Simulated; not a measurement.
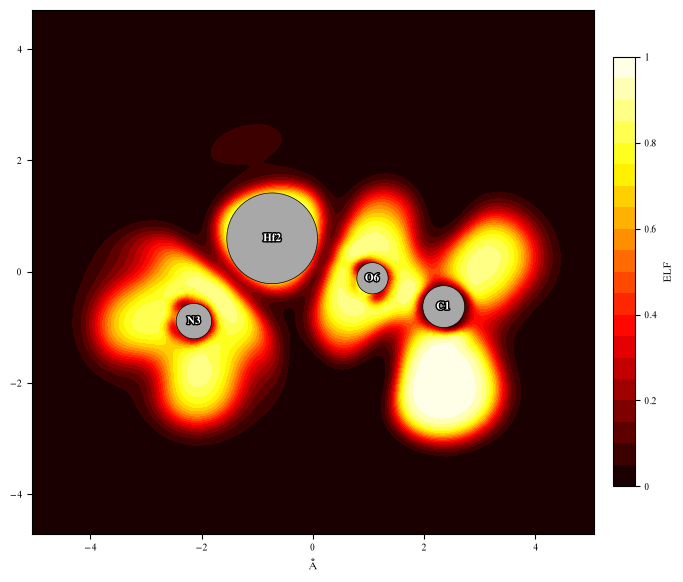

Figure 1: CH9HfN3O. ELF on the plane of atoms N3, Hf2 and O6. Grey discs cover the atomic cores.

Geometry: PBE0-D4/def2-SVP; core potentials replace the inner electrons of Hf.

These are results of isolated molecule in a Gaussian basis; Kohn-Sham density functional theory, functional PBE0, not measurements.

Input file:

```
crystal:
  periodic: [false, false, false]
  atoms:
    - symbol: C
      position_ang: [-0.659554, -1.982428, 1.598279]
    - symbol: Hf
      position_ang: [0.140066, 0.427627, -0.540411]
    - symbol: "N"
      position_ang: [0.871554, -0.331891, -2.295612]
    - symbol: N
      position_ang: [1.574498, 1.671939, 0.225575]
    - symbol: N
      position_ang: [-1.479861, 1.588207, -1.011067]
    - symbol: O
      position_ang: [-0.327471, -0.981233, 0.709854]
    - symbol: H
      position_ang: [-0.127505, -2.923001, 1.363313]
    - symbol: H
      position_ang: [-1.743727, -2.199188, 1.574865]
    - symbol: H
      position_ang: [-0.398803, -1.703532, 2.636155]
    - symbol: H
      position_ang: [1.703054, -0.009369, -2.784057]
    - symbol: H
      position_ang: [0.525198, -1.157778, -2.779299]
    - symbol: H
      position_ang: [2.377848, 1.386434, 0.781560]
    - symbol: H
      position_ang: [1.556403, 2.688350, 0.201496]
    - symbol: H
      position_ang: [-1.752258, 1.880322, -1.946197]
    - symbol: H
      position_ang: [-2.206160, 1.890093, -0.365029]
basis:
  gaussian: {orbitals: def2-SVPD}
hamiltonian: {xc: {name: PBE0}}
output: {forces: true, orbitals: {seedname: orbitals}}
```

Run with:

```sh
dft run input.yaml --threads 2 --pin off --max-ram 6090MiB --events-out events.jsonl --progress --plain --runs-dir runs
```

Question: Describe what can be read from this map.

Answer: Atoms in the plane: C, Hf, N and O.
C–O (1.38 Å): the ELF peaks at about 0.90 between the atoms; a polar covalent bond.
Hf–O (1.94 Å): the ELF peaks at about 0.80 in the valence shell of O, 0.6 Å from its nucleus, and drops to about 0.15 between the two atoms.
Hf–N (2.05 Å): the ELF peaks at about 0.90 in the valence shell of N, 0.6 Å from its nucleus, and is about 0.25 at the midpoint.

The run behind this (15 atoms in its input) needed 13 s of wall time on 2 threads of Arm Neoverse V1. The host was shared, and the program was a development build.
